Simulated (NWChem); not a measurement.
**CuCl: single-point calculation**

System: CuCl, multiplicity 3, SMILES [Cl][Cu].
Method: CAM-B3LYP/cc-pVTZ, UKS (NWChem 7.3.0).

The run did not end well. The geometry is that of the parent species in another charge or spin state. The geometry comes from this level: PBE0-D4/def2-TZVP.

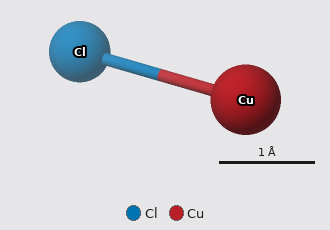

Figure 1. The structure (ball-and-stick view, seen at a tilt). Sticks mark near contacts.

## The input
```
start test
title "ClCu"
memory total 2200 mb
geometry units angstrom noautosym nocenter noautoz
Cl       0.898300      -0.345200       0.446400
Cu      -0.868800       0.285000      -0.442400
end
basis spherical bse
* library cc-pVTZ
end
dft
xc xcamb88 1.00 lyp 0.81 vwn_5 0.19 hfexch 1.00
cam 0.33 cam_alpha 0.19 cam_beta 0.46
mult 3
grid fine
convergence energy 1e-08
direct
maxiter 100
mulliken
print medium
end
task dft energy
```

Machine: 1 thread of Intel Xeon @ 2.50GHz (Skylake/Cascade Lake), 16 GiB of memory available, shared host.

Command:
```bash
nwchem test.nw > test.out
```

## Log
```
Northwest Computational Chemistry Package (NWChem) 7.3.0
             --------------------------------------------------------

           Job information
           ---------------

    nwchem branch   = 7.3.0
    use scalapack   = T
    input           = test.nw
    prefix          = test.
    data base       = ./test.db
    status          = startup
    nproc           =        1

           Memory information
           ------------------

    heap     =     72089598 doubles =      550.0 Mbytes
    stack    =     72089595 doubles =      550.0 Mbytes
    global   =    144179200 doubles =     1100.0 Mbytes (distinct from heap & stack)
    total    =    288358393 doubles =     2200.0 Mbytes
    verify   = yes
    hardfail = no

           Directory information
           ---------------------

  0 permanent = .
  0 scratch   = .

                                NWChem Input Module
                                -------------------

                                       ClCu
                                       ----

 Scaling coordinates for geometry "geometry" by  1.889725989
 (inverse scale =  0.529177249)

                             Geometry "geometry" -> ""
                             -------------------------

 Output coordinates in angstroms (scale by  1.889725989 to convert to a.u.)

  No.       Tag          Charge          X              Y              Z
 ---- ---------------- ---------- -------------- -------------- --------------
    1 Cl                  17.0000     0.89830000    -0.34520000     0.44640000
    2 Cu                  29.0000    -0.86880000     0.28500000    -0.44240000

      Atomic Mass
      -----------

      Cl                34.968850
      Cu                62.929800

 Effective nuclear repulsion energy (a.u.)     125.6670863935

            Nuclear Dipole moment (a.u.)
            ----------------------------
        X                 Y               Z
 ---------------- ---------------- ----------------
   -18.7538296833     4.5289173042    -9.9036759610

            XYZ format geometry
            -------------------
     2
 geometry
 Cl                    0.89830000    -0.34520000     0.44640000
 Cu                   -0.86880000     0.28500000    -0.44240000

 ==============================================================================
                                internuclear distances
 ------------------------------------------------------------------------------
       center one      |      center two      | atomic units |  angstroms
 ------------------------------------------------------------------------------
    2 Cu               |   1 Cl               |     3.92306  |     2.07600
 ------------------------------------------------------------------------------
                         number of included internuclear distances:          1
 ==============================================================================

 Summary of "ao basis" -> "" (spherical)
 ------------------------------------------------------------------------------
       Tag                 Description            Shells   Functions and Types
 ---------------- ------------------------------  ------  ---------------------
 *                          cc-pVTZ                   on all atoms

                                 NWChem DFT Module
                                 -----------------

                                       ClCu

                      Basis "ao basis" -> "ao basis" (spherical)
                      -----
  [basis functions not shown]

 Summary of "ao basis" -> "ao basis" (spherical)
 ------------------------------------------------------------------------------
       Tag                 Description            Shells   Functions and Types
 ---------------- ------------------------------  ------  ---------------------
 Cl                         cc-pVTZ                 12       34   5s4p2d1f
 Cu                         cc-pVTZ                 20       68   7s6p4d2f1g

 Summary of "ao basis" -> "ao basis" (spherical)
 ------------------------------------------------------------------------------
       Tag                 Description            Shells   Functions and Types
 ---------------- ------------------------------  ------  ---------------------
 Cl                         cc-pVTZ                 12       34   5s4p2d1f
 Cu                         cc-pVTZ                 20       68   7s6p4d2f1g

  int_init: cando_txs set to always be  F
  Caching 1-el integrals
  itol2e modified to match energy
  convergence criterion.
  tol_rho modified to match energy
  convergence criterion.

            General Information
            -------------------
          SCF calculation type: DFT
          Wavefunction type:  spin polarized.
          No. of atoms     :     2
          No. of electrons :    46
           Alpha electrons :    24
            Beta electrons :    22
          Charge           :     0
          Spin multiplicity:     3
          Use of symmetry is: off; symmetry adaption is: off
          Maximum number of iterations: 100
          This is a Direct SCF calculation.
          AO basis - number of functions:   102
                     number of shells:    32
          Convergence on energy requested:  1.00D-08
          Convergence on density requested:  1.00D-05
          Convergence on gradient requested:  5.00D-04

              XC Information
              --------------
                     Hartree-Fock (Exact) Exchange  1.000
                   CAM-Becke88 Exchange Functional  1.000
                      VWN V Correlation Functional  0.190 local
              Lee-Yang-Parr Correlation Functional  0.810

           Range-Separation Parameters
           ---------------------------
           Alpha           :  0.19
           Beta            :  0.46
           Gamma           :  0.33
           Short-Range HF  :     F

             Grid Information
             ----------------
          Grid used for XC integration:  fine
          Radial quadrature: Mura-Knowles
          Angular quadrature: Lebedev.
          Tag              B.-S. Rad. Rad. Pts. Rad. Cut. Ang. Pts.
          ---              ---------- --------- --------- ---------
          Cl                  1.00      123          10.0       770
          Cu                  1.35      140           8.0       974
          Grid pruning is: on
          Number of quadrature shells:   263
          Spatial weights used:  Erf1

          Convergence Information
          -----------------------
          Convergence aids based upon iterative change in
          total energy or number of iterations.
          Levelshifting, if invoked, occurs when the
          HOMO/LUMO gap drops below (HL_TOL):  1.00D-02
          DIIS, if invoked, will attempt to extrapolate
          using up to (NFOCK): 10 stored Fock matrices.

                    Damping( 0%)  Levelshifting(0.5)       DIIS
                  --------------- ------------------- ---------------
          dE  on:    start            ASAP                start
          dE off:    2 iters        100 iters           100 iters

      Screening Tolerance Information
      -------------------------------
          Density screening/tol_rho:  1.00D-11
          AO Gaussian exp screening on grid/accAOfunc:  18
          CD Gaussian exp screening on grid/accCDfunc:  20
          XC Gaussian exp screening on grid/accXCfunc:  20
          Schwarz screening/accCoul:  1.00D-09

      Superposition of Atomic Density Guess
      -------------------------------------

 Sum of atomic energies:       -2098.44588545

      Non-variational initial energy
      ------------------------------

 Total energy =   -2098.212695
 1-e energy   =   -3169.171505
 2-e energy   =     945.291724
 HOMO         =      -0.448479
 LUMO         =      -0.170312

   Time after variat. SCF:    127.8

     ---------------------------------------------
      Total Density - Mulliken Population Analysis
     ---------------------------------------------

    Atom       Charge   Shell Charges
 -----------   ------   -------------------------------------------------------
    1 Cl  17    16.71   2.00  1.88  0.19  1.20  0.69  5.82  0.97  2.61  1.33  0.00  0.02  0.00
    2 Cu  29    29.29   2.00  2.00  2.00  0.09  0.78  0.02  0.33  6.00  6.00  0.01  0.21 -0.11  0.04  9.61  0.01  0.02  0.30  0.00  0.00  0.00

     --------------------------------------------
      Spin Density - Mulliken Population Analysis
     --------------------------------------------

    Atom       Charge   Shell Charges
 -----------   ------   -------------------------------------------------------
    1 Cl  17     1.07  -0.00 -0.00  0.00  0.01 -0.01 -0.00  0.19  0.59  0.28  0.00  0.00 -0.00
    2 Cu  29     0.93   0.00  0.00  0.00 -0.00  0.52 -0.00  0.28 -0.00  0.00  0.00  0.05 -0.01  0.03  0.06  0.00  0.00 -0.01  0.00  0.00  0.00
   Time prior to 1st pass:    127.8
```

## Outcome

```csv
quantity,value
outcome,stopped at the time limit
basis functions,102
wall time,6.9 min
peak memory,0.29 GiB
```

## What went wrong

The run was cut off by its time limit, so the output is incomplete.
